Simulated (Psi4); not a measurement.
# MP2/6-31G(d) (spherical functions) run of C3H3NS (SMILES c1cscn1)

What is the energy change on altering one bond length of C3H3NS at MP2/6-31G* (spherical functions)? 

The calculation is run with Psi4 1.11.

3 further runs of the same task are left out: 3 set aside as unsound or not needed.

**1. The molecule**

C3H3NS: 8 atoms, total charge 0, spin state singlet. SMILES: `c1cscn1`. Geometry: relaxed at PBE0-D4/def2-TZVP.

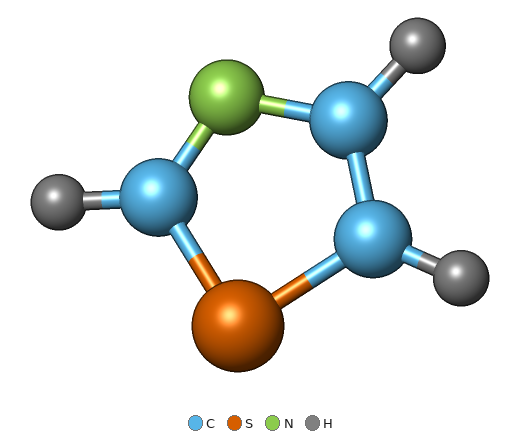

The structure, seen from a chosen angle (carbon blue, sulfur orange, nitrogen green, hydrogen grey).

**2. The energy at MP2/6-31G(d) (spherical functions)**

c3h3ns_ase.py

```python
import numpy as np
from ase.calculators.psi4 import Psi4
from ase import Atoms

atoms = Atoms(['C', 'C', 'S', 'C', 'N', 'H', 'H', 'H'], positions=[
    [-0.315900, 0.794600, 0.466600],
    [0.996500, 0.480400, 0.288700],
    [1.117900, -0.982000, -0.578300],
    [-0.594400, -1.067400, -0.640100],
    [-1.212700, -0.085900, -0.061700],
    [-0.675700, 1.673200, 0.985500],
    [1.870300, 1.021500, 0.615600],
    [-1.093800, -1.891400, -1.132100],
])
calc = Psi4(atoms=atoms, method='mp2', basis='6-31G*', memory='1600MB', num_threads=1, charge=0, multiplicity=1, label='calc', reference='rhf')
calc.psi4.set_options({'puream': True, 'e_convergence': 1e-09, 'd_convergence': 1e-08, 'scf_type': 'pk', 'num_frozen_docc': 9, 'mp2_type': 'conv'})
atoms.calc = calc

print(f'energy: {atoms.get_potential_energy():.6f} eV')
```

Command:

```
$ python c3h3ns_ase.py
```

calc.dat:

```text
[...]
  Running in c1 symmetry.
[...]
  Nuclear repulsion =  206.486931293216486
[...]
  Multiplicity = 1
[...]
  Nalpha       = 22
  Nbeta        = 22
[...]
    Number of basis functions: 80
[...]
   @RHF iter   1:  -567.19750303529599   -1.67036e-01   4.53876e-03 DIIS/ADIIS
[...]
   @RHF iter  14:  -567.28547647874518   -3.63798e-12   6.39936e-09 DIIS
[...]
    Orbital Energies [Eh]
    ---------------------
    Doubly Occupied:
       1A    -91.978312     2A    -15.574942     3A    -11.306080
       4A    -11.267705     5A    -11.264934     6A     -8.995602
       7A     -6.677250     8A     -6.676340     9A     -6.674750
      10A     -1.289050    11A     -1.073110    12A     -1.006159
      13A     -0.803837    14A     -0.775958    15A     -0.698565
      16A     -0.595761    17A     -0.571109    18A     -0.563043
      19A     -0.506546    20A     -0.430587    21A     -0.390362
      22A     -0.342405
[...]
  @RHF Final Energy:  -567.28547647874518
   => Energetics <=
    Nuclear Repulsion Energy =            206.4869312932164860
    One-Electron Energy =               -1188.6199989096774061
    Two-Electron Energy =                 414.8475911377157672
    Total Energy =                       -567.2854764787451813
[...]
 Multipole Moments:
 ------------------------------------------------------------------------------------
     Multipole            Electronic (a.u.)      Nuclear  (a.u.)        Total (a.u.)
 ------------------------------------------------------------------------------------
 L = 1.  Multiply by 2.5417464519 to convert [e a0] to [Debye]
 Dipole X            :          1.1435068           -0.5362918            0.6072150
 Dipole Y            :         -1.7254156            1.7049247           -0.0204909
 Dipole Z            :         -1.0165551            1.0084070           -0.0081481
 Magnitude           :                                                    0.6076153
[...]
	SCS-MP2 Total Energy (a.u.)        :  -567.92399570335374
	SOS-MP2 Total Energy (a.u.)        :  -567.86411155565861
	SCSN-MP2 Total Energy (a.u.)       :  -567.60166477857581
[...]
	SOS-PI-MP2 Total Energy (a.u.)     :  -567.96055073514412
[...]
	MP2 Total Energy (a.u.)            :  -567.94732481925848
[...]
```

On the terminal:

```text
energy: -15454.633897 eV
```

It took 6.6 s on 1 thread of Intel Xeon Platinum 8259CL at 2.50GHz (Skylake/Cascade Lake), shared host; peak memory 0.37 GiB.

**3. The distorted shape**

c3h3ns.xyz

```xyz
8
C3H3NS
C     -0.136016     0.355340     0.207174
C      1.176384     0.041140     0.029274
S      1.297784    -1.421260    -0.837726
C     -0.414516    -1.506660    -0.899526
N     -1.032816    -0.525160    -0.321126
H     -0.675700     1.673200     0.985500
H      2.050184     0.582240     0.356174
H     -0.913916    -2.330660    -1.391526
```

calc.py

```python
import psi4

psi4.set_memory('1600 MB')
psi4.set_num_threads(1)
psi4.core.set_output_file('run.log', False)

with open('c3h3ns.xyz') as f:
    atoms = ''.join(f.readlines()[2:])
geom = psi4.geometry('0 1\n' + atoms + 'symmetry c1')

psi4.set_options({
    'basis': '6-31G*',
    'puream': True,
    'e_convergence': 1e-09,
    'd_convergence': 1e-08,
    'scf_type': 'pk',
    'num_frozen_docc': 9,
    'mp2_type': 'conv',
})

energy_value, wavefunction = psi4.energy("mp2", molecule=geom, return_wfn=True)
print(f'mp2 energy: {energy_value:.10f} Eh')
```

Command:

```
$ python calc.py
```

run.log:

```text
[...]
  Running in c1 symmetry.
[...]
  Nuclear repulsion =  204.444067813760199
[...]
  Multiplicity = 1
[...]
  Nalpha       = 22
  Nbeta        = 22
[...]
    Number of basis functions: 80
[...]
   @RHF iter   1:  -567.10227212616223   -3.24088e-01   4.52884e-03 ADIIS/DIIS
[...]
   @RHF iter  15:  -567.19199933143568   -3.41061e-13   3.72936e-09 DIIS
[...]
    Orbital Energies [Eh]
    ---------------------
    Doubly Occupied:
       1A    -91.984634     2A    -15.584496     3A    -11.316696
       4A    -11.313401     5A    -11.273033     6A     -9.001863
       7A     -6.683481     8A     -6.682578     9A     -6.680937
      10A     -1.296341    11A     -1.079862    12A     -1.000870
      13A     -0.809112    14A     -0.756839    15A     -0.684479
      16A     -0.576648    17A     -0.569773    18A     -0.554856
      19A     -0.459348    20A     -0.429044    21A     -0.396335
      22A     -0.348204
[...]
  @RHF Final Energy:  -567.19199933143568
   => Energetics <=
    Nuclear Repulsion Energy =            204.4440678137601992
    One-Electron Energy =               -1184.3064776154817537
    Two-Electron Energy =                 412.6704104702859581
    Total Energy =                       -567.1919993314356816
[...]
 Multipole Moments:
 ------------------------------------------------------------------------------------
     Multipole            Electronic (a.u.)      Nuclear  (a.u.)        Total (a.u.)
 ------------------------------------------------------------------------------------
 L = 1.  Multiply by 2.5417464519 to convert [e a0] to [Debye]
 Dipole X            :          1.3629942           -0.6988789            0.6641153
 Dipole Y            :         -2.2811913            2.1019474           -0.1792439
 Dipole Z            :         -1.3448661            1.2428878           -0.1019784
 Magnitude           :                                                    0.6953971
[...]
	SCS-MP2 Total Energy (a.u.)        :  -567.84409701501590
	SOS-MP2 Total Energy (a.u.)        :  -567.78354038096927
	SCSN-MP2 Total Energy (a.u.)       :  -567.51173835920144
[...]
	SOS-PI-MP2 Total Energy (a.u.)     :  -567.88213055589154
[...]
	MP2 Total Energy (a.u.)            :  -567.86662010818668
[...]
```

The script printed:

```text
mp2 energy: -567.8666201082 Eh
```

Wall time 6.6 s (1 thread of Intel Xeon Platinum 8259CL at 2.50GHz (Skylake/Cascade Lake), shared host); peak memory 0.36 GiB.

**4. Results**

At MP2/6-31G* (spherical functions), 9 core orbitals frozen:

| quantity | value |
| --- | --- |
| first shape: total energy | -567.94732 Eh |
| first shape: HOMO energy (Hartree–Fock orbitals) | -9.32 eV |
| first shape: LUMO energy (Hartree–Fock orbitals) | 3.25 eV |
| first shape: HOMO–LUMO gap (Hartree–Fock orbitals) | 12.57 eV |
| first shape: correlation energy (9 core orbitals frozen) | -661.8 mEh |
| distorted shape: total energy | -567.86662 Eh |
| distorted shape: HOMO energy (Hartree–Fock orbitals) | -9.48 eV |
| distorted shape: LUMO energy (Hartree–Fock orbitals) | 3.13 eV |
| distorted shape: HOMO–LUMO gap (Hartree–Fock orbitals) | 12.60 eV |
| distorted shape: correlation energy (9 core orbitals frozen) | -674.6 mEh |
| energy change with the C1–H6 bond stretched from 1.082 to 1.623 Å | 2.196 eV |

With the C1–H6 bond stretched from 1.082 to 1.623 Å the energy rises by 2.20 eV (212 kJ/mol). The first shape isn't relaxed at this level, so the change isn't measured from a minimum.
